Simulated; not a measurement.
SnH3Cl3: several calculations on one system

### Relaxation

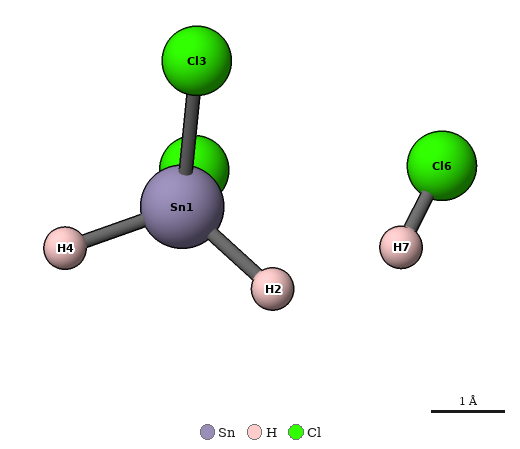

Starting structure of SnH3Cl3. Style: ball-and-stick. Shown from a free direction.

The run was meant to prepare an end point of a later path (reaction) calculation, from a guessed geometry; whether the relaxed structure still is that end point isn't judged here.

These are results of an electronic-structure code, RKS BLYP-D4/def2-SVP, not measurements.

The input:
```yaml
crystal:
  periodic: [false, false, false]
  atoms:
    - { symbol: Sn, position_ang: [-0.099223, 0.175744, -0.086015] }
    - { symbol: H, position_ang: [0.021444, 0.022464, 1.641437] }
    - { symbol: Cl, position_ang: [2.065623, 0.311457, -1.054857] }
    - { symbol: H, position_ang: [-0.949857, 1.579037, -0.6171] }
    - { symbol: Cl, position_ang: [-1.260804, -1.68706, -0.995232] }
    - { symbol: Cl, position_ang: [1.566322, -2.500133, 1.686414] }
    - { symbol: H, position_ang: [0.958594, -1.46131, 2.277052] }
basis:
  gaussian: { orbitals: def2-SVP }
hamiltonian:
  xc: blyp
  dispersion: d4
relax:
  f_tol: 0.03
  max_steps: 50
```

Command:
```bash
dft run input.yaml --threads 2 --pin off --max-ram 3072MiB --backend cpu --events-out ev --progress --plain --runs-dir out
```

Where does the relaxation end?

Answer. After 28 accepted moves (34 points after the start) the energy has fallen by 0.261 eV. Largest force component: 0.82 eV/Å at the start, 0.0054 eV/Å at the end. The line search rejected the trial steps at points 11, 12, 14, 20, 24, 33 of the run, counted from 0. The forces were under the threshold at step 10 (counted from 0), but the run went on from there. H7 moves most after the best rigid fit: 1.51 Å. By element the largest moves are H 1.51 Å, Cl 0.72 Å, Sn 0.28 Å. Among the contacts that change: Sn1–Cl3 2.376 → 2.412 Å, Cl6–H7 1.341 → 1.312 Å, Sn1–H2 1.738 → 1.720 Å. Bond angles that change, for instance: H2–Sn1–H4 114.3° → 119.0°, Cl3–Sn1–Cl5 109.5° → 106.8°, H2–Sn1–Cl3 110.3° → 107.8°. Cost: 31 s on 2 threads of Intel(R) Xeon(R) 6975P-C (Granite Rapids), on a shared host, peak memory 0.15 GiB.

Final geometry:

```xyz
7

Sn   -0.3419    0.2600    0.0225
H    -0.5834    0.2679    1.7253
Cl    2.0251    0.0442   -0.3870
H    -0.8234    1.6402   -0.8968
Cl   -1.3833   -1.6436   -0.9418
Cl    1.4028   -2.4286    2.1194
H     2.0062   -1.6998    1.2101
```

After the run, drawn alike:

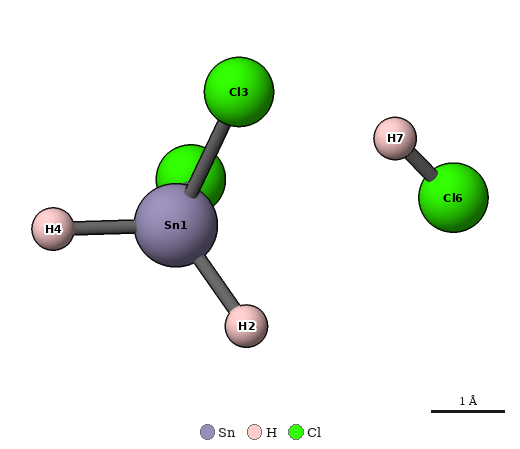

### Relaxation

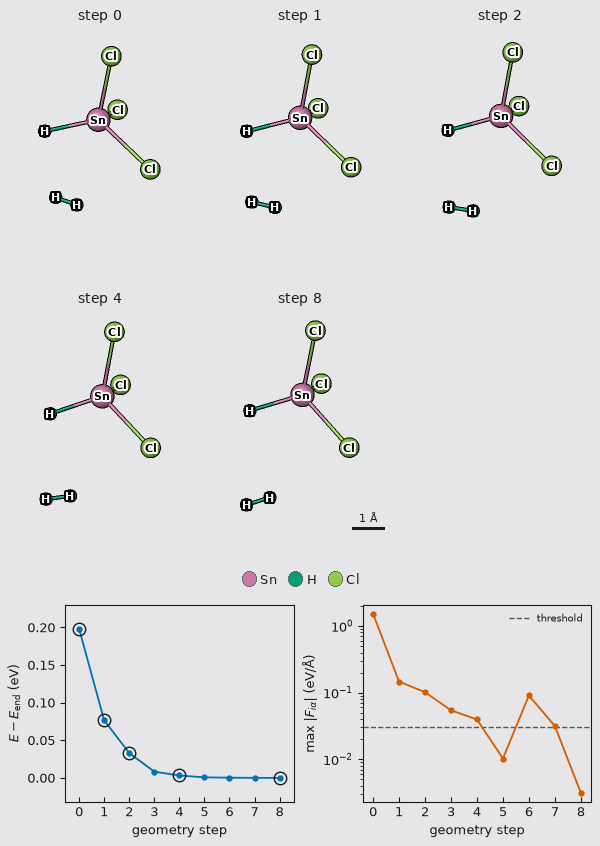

Frames of a relaxation of SnH3Cl3, marked on the history of the run. The picture is a ball-and-stick view, seen from a free direction.

The run was meant to prepare an end point of a later path (reaction) calculation, from a guessed geometry; whether the relaxed structure still is that end point isn't judged here.

The calculation used RKS BLYP-D4/def2-SVP. Set-up: no spin polarisation; force threshold 0.03 eV/Å; at most 50 steps.

**What happens along the run?**

Over 8 geometry steps the energy falls by 0.198 eV. Largest force component: 1.5 eV/Å at the start, 0.0031 eV/Å at the end. The forces were under the threshold at step 5 (counted from 0), but the run went on from there. The largest move after the best rigid fit is that of an H atom, 0.87 Å. By element the largest moves are H 0.87 Å, Cl 0.33 Å, Sn 0.29 Å. Near-neighbour distances that change, for instance: H–H 0.721 → 0.767 Å, Cl–Sn 2.401 → 2.375 Å, Cl–Sn 2.376 → 2.370 Å. Bond angles that change, for instance: H–Sn–Cl 120.7° → 111.1°, Cl–Sn–Cl 104.2° → 107.5°, Cl–Sn–Cl 104.5° → 107.5°. From step 0 to 1: an H atom moves most (0.19 Å), energy −0.122 eV. From step 1 to 2: an H atom moves most (0.19 Å), energy −0.044 eV. From step 2 to 4: an H atom moves most (0.32 Å), energy −0.030 eV. From step 4 to 8: an H atom moves most (0.19 Å), energy −0.003 eV.

Limits of the set-up: the start holds two separate molecules, 2.3 Å apart at their closest, whose relative position is a soft coordinate.

### Path

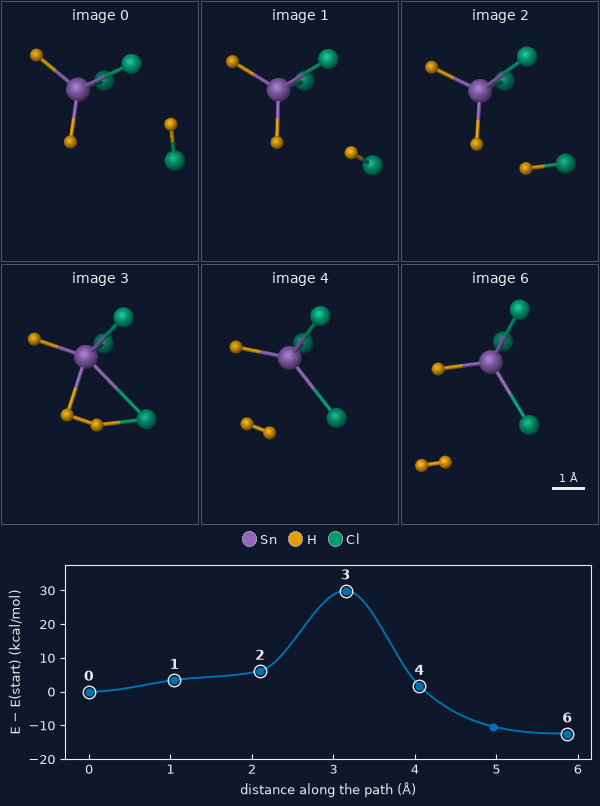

A nudged-elastic-band calculation for SnH$_{3}$Cl$_{3}$, made up at the start of SnH2Cl2 and HCl. Images are numbered from 0 (start) to 6 (end). The picture is a ball-and-stick view, seen from a free direction.

Theory: RKS BLYP-D4/def2-SVP. Run with 5 movable images; climbing image; force threshold 0.05 eV/Å; iteration limit 60; starting path through a guess of the saddle point.

What happens along the path, and what is the barrier?

Answer. The energy climbs by 30.0 kcal/mol to image 3 and then falls by 42.4 kcal/mol, so the end point sits at −12.4 kcal/mol. Breaking: Cl–H (1.31 → 2.98 Å), H–Sn (1.72 → 4.11 Å). Forming: H–H (3.29 → 0.77 Å), Cl–Sn (3.83 → 2.37 Å). The band converged in 13 iterations. The largest component of the band force went from 27 to 0.044 eV/Å. The climbing image converged on the top of the path. Its vibrational analysis gives one imaginary mode (1056i cm⁻¹), as a transition state must have.

Limits of the set-up: the start holds two separate molecules, 2.4 Å apart at their closest, whose relative position is a soft coordinate.
